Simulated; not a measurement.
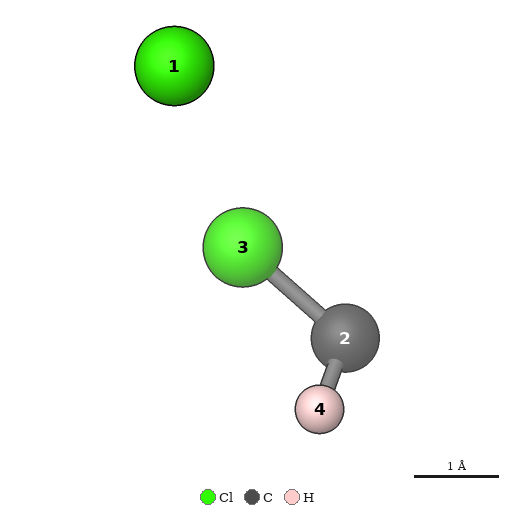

Orthographic view. Distant atoms are faded towards the background colour. The species has charge −1 and is a spin singlet. The geometry was computed by an optimisation with PBE0-D4/def2-TZVPD. No frequency run is at hand to confirm it as a minimum.

Give the distance matrix in Å.

```tsv
atom	Cl1	C2	Cl3	H4
Cl1	0.00			
C2	4.39	0.00		
Cl3	2.99	1.66	0.00	
H4	4.71	1.11	2.20	0.00
```

Run time: the PBE0-D4/def2-TZVPD run behind this (4 atoms in its input) took 17 s (wall time) on 2 threads of Arm Neoverse V2. The host was shared, so the time is rough. The program was a development build.
